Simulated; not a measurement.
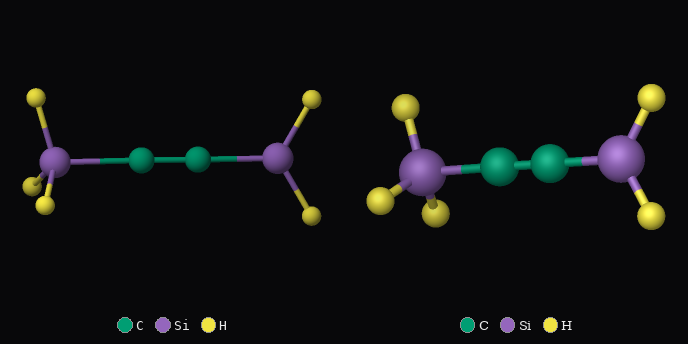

The same structure drawn twice, from different directions.

The species has charge +1 and is a spin singlet. The computed structure is the end point of a PBE0-D4/def2-TZVP optimisation. No frequency run is at hand to confirm it as a minimum.

Identify the structure.

It has 9 atoms: 2 carbon, 5 hydrogen and 2 silicon (C₂H₅Si₂⁺). Coordination: 2 C linear; 1 Si tetrahedral; 1 Si trigonal planar.

Timing: the PBE0-D4/def2-TZVP run behind this (9 atoms in its input) needed 24 s of wall time on 2 threads of Intel Xeon 6975P-C. The host was shared with other jobs. The program was a development build.
